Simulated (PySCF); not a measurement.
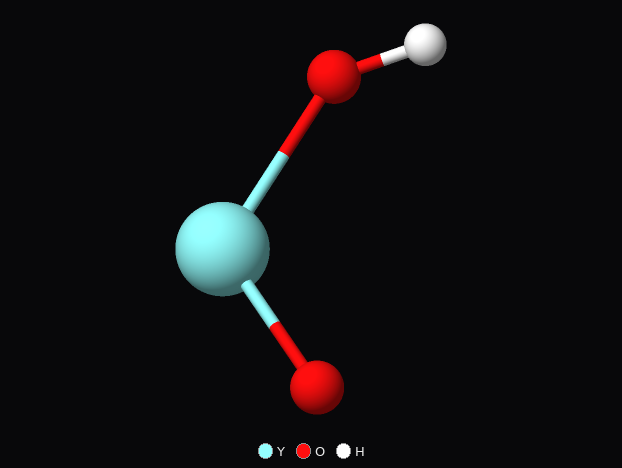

A ball-and-stick model of a molecule. Every bond is drawn as one stick, whatever its order.

Charge 0, singlet. The geometry was computed by an optimisation with PBE0/def2-TZVP with core potentials.

Give the formula.

HO₂Y, 4 atoms: 1 hydrogen, 2 oxygen and 1 yttrium.

How many sets of symmetry-equivalent atoms are there?

4: 1 Y, 1 O, 1 O, 1 H.

Count the bonded pairs by element.

2 O–Y, 1 O–H. Sticks follow a distance rule.

More results for the same structure follow; atom numbers are the same in all pictures, views and colours differ.

Dipole moment

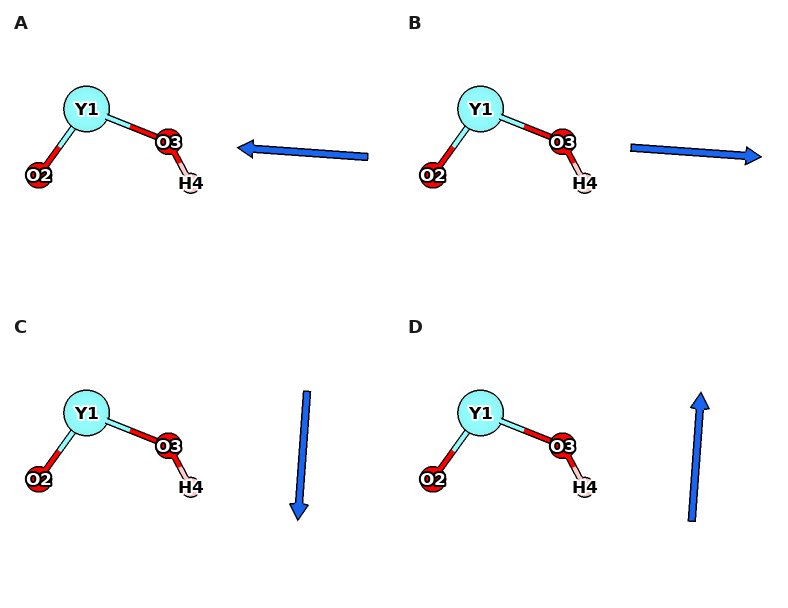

The same molecule four times, each with an arrow. Method: RKS-based PBE0, Y def2-TZVP with ECP28, O def2-TZVP, H def2-TZVP; scalar-relativistic core potentials; density fitting (PySCF 2.14.0).

Which arrow points along the dipole moment, from the negative to the positive end?

D. The dipole moment is 6.31 D; it points from the side of O2 to the side of Y1 (the outermost atoms at the two ends).

Vibrations

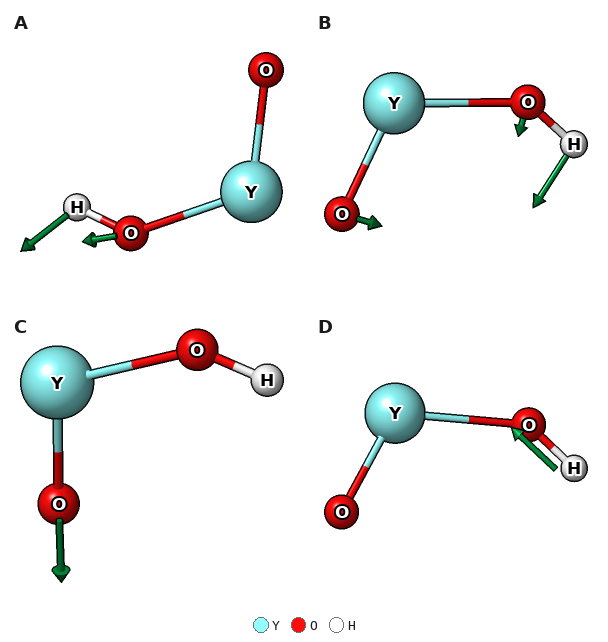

4 normal modes of one molecule or complex, as arrows. Harmonic vibrations computed with RKS-based PBE0, Y def2-TZVP with ECP28, O def2-TZVP, H def2-TZVP; scalar-relativistic core potentials; density fitting (PySCF 2.14.0) at a stationary point of the same level.

Match the panels to the wavenumbers 160 cm⁻¹, 590 cm⁻¹, 849 cm⁻¹, 3953 cm⁻¹.

A: 590 cm⁻¹, Y–O stretching
B: 160 cm⁻¹, O–Y–O bending
C: 849 cm⁻¹, Y–O stretching
D: 3953 cm⁻¹, O–H stretching

Bond orders

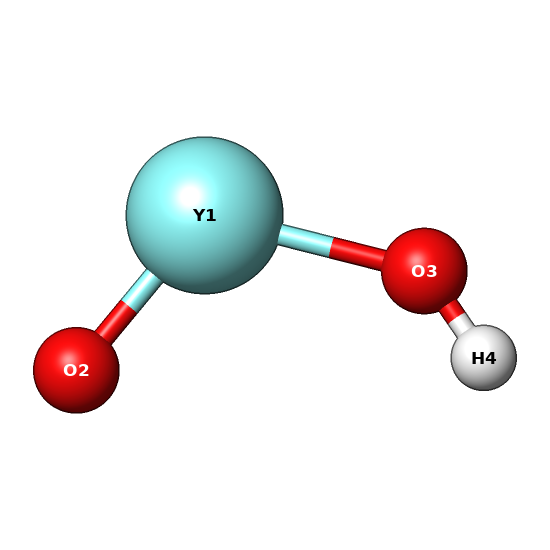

Every bond is drawn as one stick. Computed with PBE0/def2-TZVP, core potentials on Y (PySCF 2.14.0).

Which bond has the highest Mayer bond order?

Y1–O2, 2.05, at a length of 1.817 Å.

List the Mayer bond orders of Y1–O2, Y1–O3, O3–H4.

```
 bond  Mayer order  length (Å)
Y1–O2         2.05       1.817
Y1–O3         0.89       2.055
O3–H4         0.90       0.956
```

The search tried a few shapes and spins; others may lie lower.

The PySCF run behind this (4 atoms in its input) took 41 s of wall time on 4 threads (processor not recorded).
